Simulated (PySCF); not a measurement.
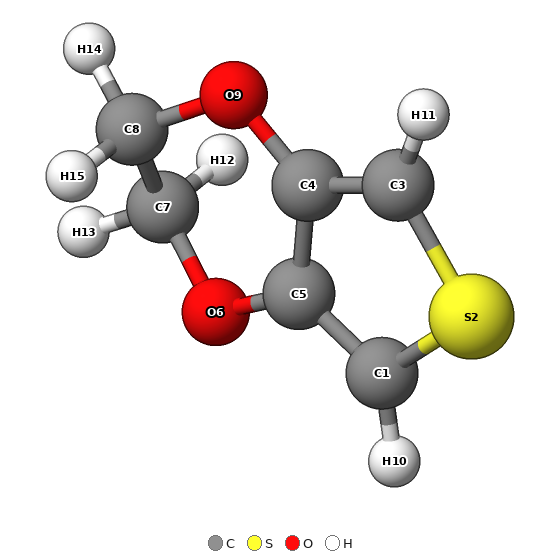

The molecule: C₆H₆O₂S (3,4-ethylenedioxythiophene), SMILES c1scc2c1OCCO2.

Kohn-Sham orbital energies near the frontier, PBE0/def2-SVPD with PySCF, at a PBE0-D3(BJ)/def2-SVP geometry (no frequency check), isolated molecule; empty levels in grey, levels within 0.03 eV side by side.

Q: Where do the frontier orbitals lie?

A: HOMO at −6.30 eV, LUMO at −0.28 eV, 6.02 eV apart.

Q: On which atoms do HOMO and LUMO mostly sit?

A: HOMO: S2 32 %, C5/C4 14 % each. LUMO: C3/C1 21 % each, S2 20 % (Löwdin shares).

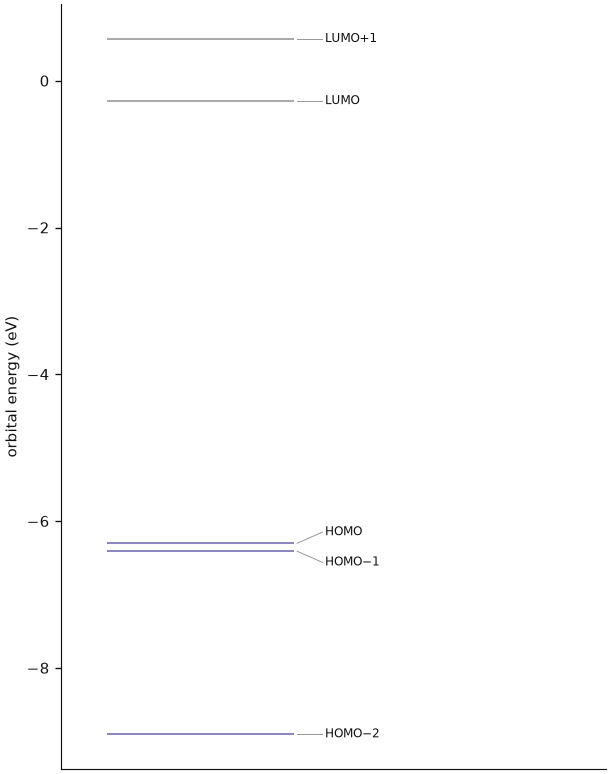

Caveats: empty levels above zero depend strongly on the basis.

The TDDFT PBE0/def2-SVPD run behind this (15 atoms in its input) took 2 min (wall time) on one thread (processor not recorded).
